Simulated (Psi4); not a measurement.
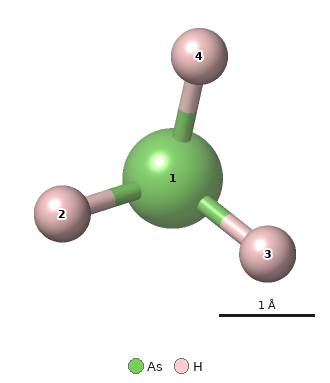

Fig. 1: The structure as given in the input (ball-and-stick view, seen on its broad side; atoms are numbered from 1 in the order of the input). Bond lengths as drawn: As–H 1.54 Å.

Run report: AsH3, excited-state calculation

System: AsH3.
Method: TDDFT (BP86)/def2-SVP, RKS (Psi4 1.11).

The geometry was optimised with BP86/def2-SVP.

### Input (ash3.in)
```python
memory 1600 mb

molecule {
  0 1
  As    -0.37133118     0.88582046    -0.59641646
  H      0.61004328     1.17759228     2.13079282
  H     -1.86271627    -1.50934315     0.12807619
  H      1.95307730    -0.71113229    -1.32675970
  units bohr
}

set {
  basis   def2-SVP
  save_jk true
}

from psi4.driver.procrouting.response.scf_response import tdscf_excitations
e_tot, wfn = energy("bp86", return_wfn=True)
states = tdscf_excitations(wfn, states=6, tda=False)
```

Hardware: 1 thread of AMD EPYC (Zen 3), 64 GiB of memory available, shared host.

Command:
```bash
psi4 -i ash3.in -o ash3.out -n 1
```

### The program's output
```
Psi4 1.11 release

   => Loading Basis Set <=

    Name: DEF2-SVP
    Role: ORBITAL
    Keyword: BASIS

         ---------------------------------------------------------
                                   SCF
                              RKS Reference
                        1 Threads,   1525 MiB Core
         ---------------------------------------------------------

  ==> Geometry <==

    Molecular point group: c1
    Full point group: C1

    Geometry (in Bohr), charge = 0, multiplicity = 1:

       Center              X                  Y                   Z               Mass
    ------------   -----------------  -----------------  -----------------  -----------------
         AS          -0.023460054362     0.047845230894    -0.035187003119    74.921594570000
         H            0.957914405638     0.339617050894     2.692022276881     1.007825032230
         H           -1.514845144362    -2.347318379106     0.689305646881     1.007825032230
         H            2.300948425638    -1.549107519106    -0.765530243119     1.007825032230

  Running in c1 symmetry.

  Rotational constants: A =      3.62678  B =      3.62280  C =      3.44710 [cm^-1]
  Rotational constants: A = 108727.98519  B = 108608.68180  C = 103341.37226 [MHz]
  Nuclear repulsion =   34.705162110699462

  Charge       = 0
  Multiplicity = 1
  Electrons    = 36
  Nalpha       = 18
  Nbeta        = 18

  ==> Algorithm <==

  SCF Algorithm Type is DF.
  DIIS enabled.
  MOM disabled.
  Fractional occupation disabled.
  Guess Type is SAD.
  Energy threshold   = 1.00e-06
  Density threshold  = 1.00e-06
  Integral threshold = 1.00e-12

  ==> Primary Basis <==

  Basis Set: DEF2-SVP
    Blend: DEF2-SVP
    Number of shells: 21
    Number of basis functions: 47
    Number of Cartesian functions: 50
    Spherical Harmonics?: true
    Max angular momentum: 2

  ==> DFT Potential <==

   => LibXC <=

    Version 7.1.2

   => Composite Functional: BP86 <=

    BP86 GGA Exchange-Correlation Functional

    Deriv               =              1
    GGA                 =           TRUE
    Meta                =          FALSE

    Exchange Hybrid     =          FALSE
    MP2 Hybrid          =          FALSE

   => Exchange Functionals <=

    1.0000     XC_GGA_X_B88

   => Correlation Functionals <=

    1.0000     XC_GGA_C_P86

   => LibXC Density Thresholds  <==

    XC_GGA_C_P86:  1.00E-15
    XC_GGA_X_B88:  1.00E-15

   => Molecular Quadrature <=

    Radial Scheme          =       TREUTLER
    Pruning Scheme         =           NONE
    Nuclear Scheme         =       TREUTLER

    Blocking Scheme        =         OCTREE
    BS radius alpha        =              1
    Pruning alpha          =              1
    Radial Points          =             75
    Spherical Points       =            302
    Total Points           =          87028
    Total Blocks           =            690
    Max Points             =            256
    Max Functions          =             47
    Weights Tolerance      =       1.00E-15

   => Loading Basis Set <=

    Name: (DEF2-SVP AUX)
    Role: JKFIT
    Keyword: DF_BASIS_SCF

  ==> Integral Setup <==

  DFHelper Memory: AOs need 0.007 GiB; user supplied 1.014 GiB.
  SCF_SUBTYPE=INCORE selected. In-core MEM_DF algorithm will be used.
  Using in-core AOs.

  ==> MemDFJK: Density-Fitted J/K Matrices <==

    J tasked:                   Yes
    K tasked:                    No
    wK tasked:                   No
    Memory [MiB]:              1038
    Algorithm:                 Core
    Schwarz Cutoff:           1E-12
    Mask sparsity (%):       0.0000
    Fitting Condition:        1E-10

   => Auxiliary Basis Set <=

  Basis Set: (DEF2-SVP AUX)
    Blend: DEF2-UNIVERSAL-JKFIT
    Number of shells: 78
    Number of basis functions: 320
    Number of Cartesian functions: 431
    Spherical Harmonics?: true
    Max angular momentum: 5

  Cached 100.0% of DFT collocation blocks in 0.103 [GiB].

  Minimum eigenvalue in the overlap matrix is 1.4435814236E-02.
  Reciprocal condition number of the overlap matrix is 3.6457754313E-03.
    Using symmetric orthogonalization.

  ==> Pre-Iterations <==

  SCF Guess: Superposition of Atomic Densities via on-the-fly atomic UHF (no occupation information).

   -------------------------
    Irrep   Nso     Nmo
   -------------------------
     A         47      47
   -------------------------
    Total      47      47
   -------------------------

  ==> Iterations <==

                           Total Energy        Delta E     RMS |[F,P]|

   @DF-RKS iter SAD: -2234.64977189347655   -2.23465e+03   0.00000e+00
   @DF-RKS iter   1: -2236.40807012992309   -1.75830e+00   5.12453e-02 DIIS/ADIIS
   @DF-RKS iter   2: -2234.83166662714666    1.57640e+00   8.95065e-02 DIIS/ADIIS
   @DF-RKS iter   3: -2237.61371395887272   -2.78205e+00   9.80564e-03 DIIS/ADIIS
   @DF-RKS iter   4: -2237.65582287115694   -4.21089e-02   1.60050e-03 DIIS/ADIIS
   @DF-RKS iter   5: -2237.65925695361830   -3.43408e-03   2.91541e-04 DIIS/ADIIS
   @DF-RKS iter   6: -2237.65932073660269   -6.37830e-05   5.81600e-05 DIIS
   @DF-RKS iter   7: -2237.65932366961306   -2.93301e-06   3.04879e-06 DIIS
   @DF-RKS iter   8: -2237.65932368187396   -1.22609e-08   3.39921e-07 DIIS
  Energy and wave function converged.

  ==> Post-Iterations <==

   Electrons on quadrature grid:
      Ntotal   =   36.0000030451 ; deviation = 3.045e-06

    Orbital Energies [Eh]
    ---------------------

    Doubly Occupied:

       1A   -424.196635     2A    -53.197398     3A    -47.593306
       4A    -47.593306     5A    -47.591937     6A     -6.732879
       7A     -4.839407     8A     -4.839406     9A     -4.834760
      10A     -1.513905    11A     -1.513903    12A     -1.510532
      13A     -1.510529    14A     -1.508590    15A     -0.579732
      16A     -0.327852    17A     -0.327675    18A     -0.250337

    Virtual:

      19A     -0.009416    20A     -0.009269    21A      0.024592
      22A      0.277036    23A      0.291398    24A      0.291475
      25A      0.360821    26A      0.360877    27A      0.361023
      28A      0.450235    29A      0.484604    30A      0.484662
      31A      0.530648    32A      0.787728    33A      0.788170
      34A      1.320461    35A      1.375211    36A      1.375500
      37A      1.558721    38A      1.558733    39A      1.646627
      40A      1.931115    41A      1.931920    42A      1.944576
      43A      2.666694    44A      2.666777    45A      2.683682
      46A      2.808614    47A      2.808755

    Final Occupation by Irrep:
              A
    DOCC [    18 ]
    NA   [    18 ]
    NB   [    18 ]

  @DF-RKS Final Energy: -2237.65932368187396

   => Energetics <=

    Nuclear Repulsion Energy =             34.7051621106994617
    One-Electron Energy =               -3184.6655905703482858
    Two-Electron Energy =                 996.6868888566500573
    DFT Exchange-Correlation Energy =     -84.3857840788752753
    Empirical Dispersion Energy =           0.0000000000000000
    VV10 Nonlocal Energy =                  0.0000000000000000
    Total Energy =                      -2237.6593236818739570

Computation Completed

Properties will be evaluated at   0.000000,   0.000000,   0.000000 [a0]

Properties computed using the SCF density matrix

 Multipole Moments:

 ------------------------------------------------------------------------------------
     Multipole            Electronic (a.u.)      Nuclear  (a.u.)        Total (a.u.)
 ------------------------------------------------------------------------------------

 L = 1.  Multiply by 2.5417464519 to convert [e a0] to [Debye]
 Dipole X            :         -0.9121688            0.9698359            0.0576671
 Dipole Y            :          1.8600754           -1.9779162           -0.1178408
 Dipole Z            :         -1.3675254            1.4546266            0.0871012
 Magnitude           :                                                    0.1574756

 ------------------------------------------------------------------------------------

	total time  =          4 seconds =       0.07 minutes

******************************************************************************************
**********                               WARNING                                **********
**********       The names of excited state variables changed between 1.5       **********
**********     and 1.6. For a quick solution, remove the symmetry specifier     **********
**********   from the variable name. For full details, see 'Notes on Psivars'   **********
**********                        in the documentation.                         **********
******************************************************************************************

         ---------------------------------------------------------
                         TDSCF excitation energies
         ---------------------------------------------------------

  ==> Options <==

     Residual threshold  : 1.0000e-04
     Initial guess       : denominators
     Reference           : RHF
     Solver type         : RPA (Hamiltonian)

  ==> Requested Excitations <==

      6 singlet states with A symmetry

  ==> Seeking the lowest 6 singlet states with A symmetry

                        Generalized Hamiltonian Solver

  ==> Options <==

    Max number of iterations        = 60
    Eigenvector tolerance           = 1.0000e-04
    Max number of expansion vectors = 1200

  => Iterations <=
                              Max[D[value]]     Max[|R|]   # vectors
  HamiltonianSolver iter   1:   3.49511e-01  9.42935e-02     24
  HamiltonianSolver iter   2:   4.38021e-03  2.46741e-02     30
  HamiltonianSolver iter   3:   9.90689e-05  7.43007e-03     42
  HamiltonianSolver iter   4:   3.82034e-06  1.92897e-03     54
  HamiltonianSolver iter   5:   1.50242e-07  5.08854e-04     64
  HamiltonianSolver iter   6:   6.64576e-09  1.14859e-04     74
  HamiltonianSolver iter   7:   2.43592e-10  8.21537e-05     78      Converged

******************************************************************************************
**********                               WARNING                                **********
**********  Length-gauge rotatory strengths are **NOT** gauge-origin invariant  **********
******************************************************************************************

                                    Excitation Energy         Total Energy        Oscillator Strength             Rotatory Strength
     #   Sym: GS->ES (Trans)        au              eV              au          au (length)    au (velocity)    au (length)    au (velocity)
    ---- -------------------- --------------- --------------- --------------- --------------- --------------- --------------- ---------------
     1        A->A (1 A)       0.26833         7.30154        -2237.39100      0.0833          0.0980         -0.0000         -0.0000
     2        A->A (1 A)       0.26850         7.30616        -2237.39083      0.0834          0.0981          0.0000          0.0000
     3        A->A (1 A)       0.28517         7.75976        -2237.37416      0.1138          0.1400          0.0000          0.0000
     4        A->A (1 A)       0.31961         8.69693        -2237.33972      0.0000          0.0000          0.0000          0.0000
     5        A->A (1 A)       0.34535         9.39739        -2237.31398      0.0226          0.0220         -0.0000         -0.0000
     6        A->A (1 A)       0.34543         9.39976        -2237.31389      0.0231          0.0226          0.0000          0.0000

Contributing excitations and de-excitations
Only contributions with abs(coeff) > 1.00e-01 will be printed:

Excited State    1 (1 A):   0.26833 au   169.81 nm f = 0.0833
  Sums of squares: Xssq =  1.005150e+00; Yssq =  5.150093e-03; Xssq - Yssq =  1.000000e+00
     16a  ->  20a     0.154339 ( 2.382%)
     17a  ->  19a    -0.154253 ( 2.379%)
     18a  ->  19a    -0.959530 (92.070%)

Excited State    2 (1 A):   0.26850 au   169.70 nm f = 0.0834
  Sums of squares: Xssq =  1.005148e+00; Yssq =  5.148396e-03; Xssq - Yssq =  1.000000e+00
     16a  ->  19a     0.155092 ( 2.405%)
     17a  ->  20a     0.154494 ( 2.387%)
     18a  ->  20a    -0.959311 (92.028%)

Excited State    3 (1 A):   0.28517 au   159.78 nm f = 0.1138
  Sums of squares: Xssq =  1.000787e+00; Yssq =  7.867881e-04; Xssq - Yssq =  1.000000e+00
     16a  ->  20a    -0.146772 ( 2.154%)
     17a  ->  19a    -0.148007 ( 2.191%)
     18a  ->  21a    -0.977591 (95.568%)

Excited State    4 (1 A):   0.31961 au   142.56 nm f = 0.0000
  Sums of squares: Xssq =  1.000041e+00; Yssq =  4.129472e-05; Xssq - Yssq =  1.000000e+00
     16a  ->  19a     0.705784 (49.813%)
     17a  ->  20a    -0.708342 (50.175%)

Excited State    5 (1 A):   0.34535 au   131.93 nm f = 0.0226
  Sums of squares: Xssq =  1.002838e+00; Yssq =  2.837553e-03; Xssq - Yssq =  1.000000e+00
     16a  ->  19a    -0.296222 ( 8.775%)
     16a  ->  20a     0.472268 (22.304%)
     17a  ->  19a    -0.476548 (22.710%)
     17a  ->  20a    -0.295158 ( 8.712%)
     17a  ->  21a     0.589380 (34.737%)
     18a  ->  19a     0.145122 ( 2.106%)

Excited State    6 (1 A):   0.34543 au   131.90 nm f = 0.0231
  Sums of squares: Xssq =  1.002856e+00; Yssq =  2.856122e-03; Xssq - Yssq =  1.000000e+00
     16a  ->  19a     0.475383 (22.599%)
     16a  ->  20a     0.294354 ( 8.664%)
     16a  ->  21a     0.588848 (34.674%)
     17a  ->  19a    -0.297122 ( 8.828%)
     17a  ->  20a     0.473747 (22.444%)
     18a  ->  20a     0.145985 ( 2.131%)

******************************************************************************************
**********                               WARNING                                **********
**********       The names of excited state variables changed between 1.5       **********
**********     and 1.6. For a quick solution, remove the symmetry specifier     **********
**********   from the variable name. For full details, see 'Notes on Psivars'   **********
**********                        in the documentation.                         **********
******************************************************************************************

    Psi4 run time: 0:00:20.86
```

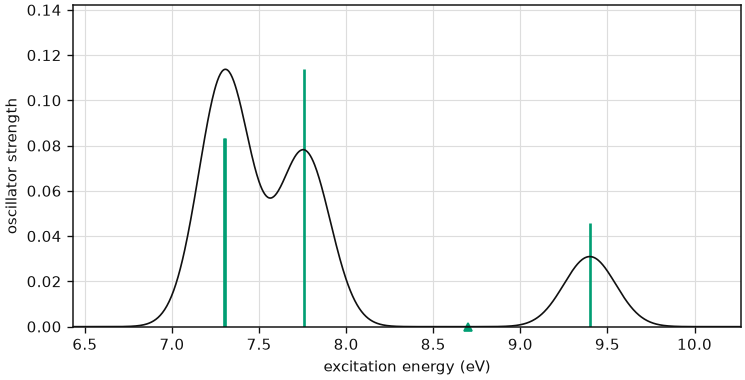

Fig. 2: Computed excitations as sticks (degenerate states added up, dark ones marked on the axis), with a Gaussian envelope of 0.35 eV full width at half maximum, scaled to the tallest. Of the 6 states the lowest lies at 7.30 eV (f = 0.083); the strongest line is at 7.76 eV, or 160 nm (f = 0.114).

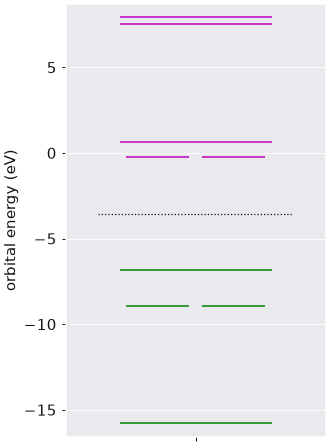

Fig. 3: Orbital energies near the frontier; the dotted line parts filled from empty levels, and levels within 0.02 eV of each other stand side by side. Highest filled −6.81 eV, lowest empty −0.26 eV, 6.55 eV apart.

### Summary

| quantity | value |
| --- | --- |
| outcome | converged |
| total energy | −2237.659324 hartree |
| basis functions | 47 |
| HOMO | −6.81 eV |
| LUMO | −0.26 eV |
| dipole moment | 0.40 D |
| lowest excitation | 7.30 eV |
| wall time | 24 s |
| peak memory | 0.32 GiB |
